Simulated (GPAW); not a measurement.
# Band structure of SnSe

A single layer of SnSe with a square cell, 2.7 Å from its lowest to its highest nuclei, with a = 4.182 Å and b = 4.187 Å in the plane. These bands were computed with LDA in GPAW (a plane-wave cutoff of 450 eV). Dots are the computed points. Zero is the top of the valence band.

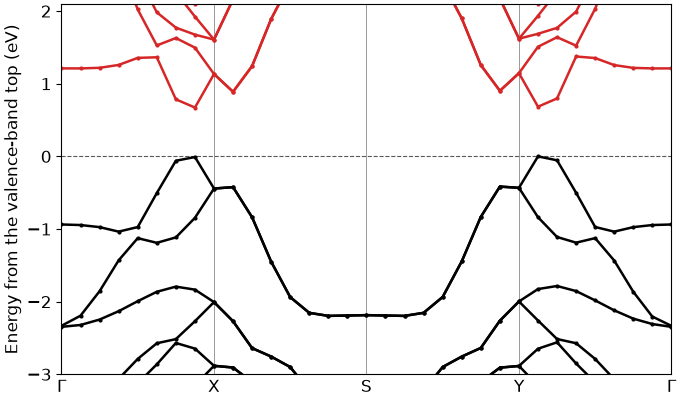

On the lines shown, the highest filled state is between Y and Γ (about 13 % of the way from Y), the lowest empty one between X and Γ (about 12 % of the way from X). The gap is 0.67 eV, only 9 meV less than the smallest vertical one. Another maximum, between X and Γ (about 12 % of the way from X), lies only 9 meV lower. Another minimum, between Y and Γ (about 13 % of the way from Y), lies only 12 meV higher. Spin–orbit coupling is left out.

| point | highest filled (eV) | lowest empty (eV) | difference (eV) |
| --- | --- | --- | --- |
| Γ | −0.94 | 1.21 | 2.15 |
| X | −0.44 | 1.13 | 1.58 |
| S | −2.19 | 3.20 | 5.39 |
| Y | −0.43 | 1.15 | 1.58 |

Some of these levels lie outside the frame of the plot.

Wall times in the study that this comes from, which may hold more runs than are used here (GPAW, LDA, SnSe, 4 atoms, cutoff 450 eV), all on 8 MPI ranks of Arm Neoverse V2, shared host:

| run | k-mesh | wall time |
| --- | --- | --- |
| SCF | 8×8×1 | 12 s |
| bands | – | 12 s |

Each time is that of one step. Some steps read the files of earlier runs, which need not all be listed here.
